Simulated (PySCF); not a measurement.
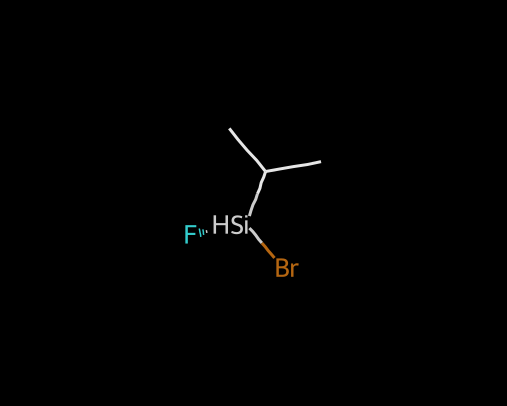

The computed structure is the end point of a GFN2-xTB optimisation. No frequency run is at hand to confirm it as a minimum. Level of theory: B3LYP/def2-SVPD, gas phase (PySCF 2.14.0). Excitations: vertical, linear response.

Computed properties:

The species is C3H8BrFSi (`CC(C)[Si@@H](F)Br`).
- dipole moment: 2.38 D
- HOMO energy (Kohn–Sham orbital): −8.11 eV
- LUMO energy (Kohn–Sham orbital): −0.14 eV
- HOMO–LUMO gap: 7.96 eV
- mean static polarisability: 82.3 bohr³
- lowest vertical singlet excitation: 6.93 eV
- its oscillator strength: 0.025
- brightest of the 8 lowest singlets: 7.78 eV
- its oscillator strength: 0.04

The geometry is semi-empirical. Around Br, Si such bond lengths and angles can be off by a tenth of an ångström or more and by several degrees, and values that hang on the shape move with them.

Timing: the TDDFT B3LYP/def2-SVPD run behind this (14 atoms in its input) needed 76 s on one thread of Arm Neoverse N1, with a peak memory of 0.88 GiB. The host was shared, so the time is rough.
